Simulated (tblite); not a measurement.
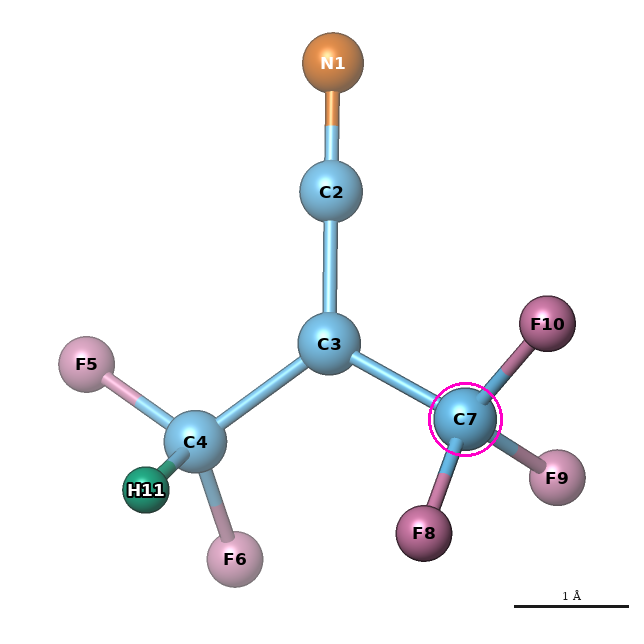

Orthographic view. Atoms fade into the background with distance from the viewer. Charge 0, doublet. Computed geometry: GFN2-xTB optimisation. A GFN2-xTB frequency run at this geometry shows a minimum.

Question: Which atoms are bonded to the circled atom?

Answer: The circled atom is C7; it is bonded to C3, F8, F9, F10.

Question: What is the shortest path along bonds from the circled atom to F6?

Answer: C7–C3–C4–F6, 3 bonds; through space the two are 2.93 Å apart.

Question: Of C7 and F9, which is nearer the viewer?

Answer: C7; the bond to F9 points away from the viewer, so it looks shorter than its 1.34 Å.

Time and hardware: the GFN2-xTB harmonic vibrations run behind this (11 atoms in its input) took 0.3 s on one thread of Arm Neoverse V1, with a peak memory of 0.18 GiB. The host was shared with other jobs.
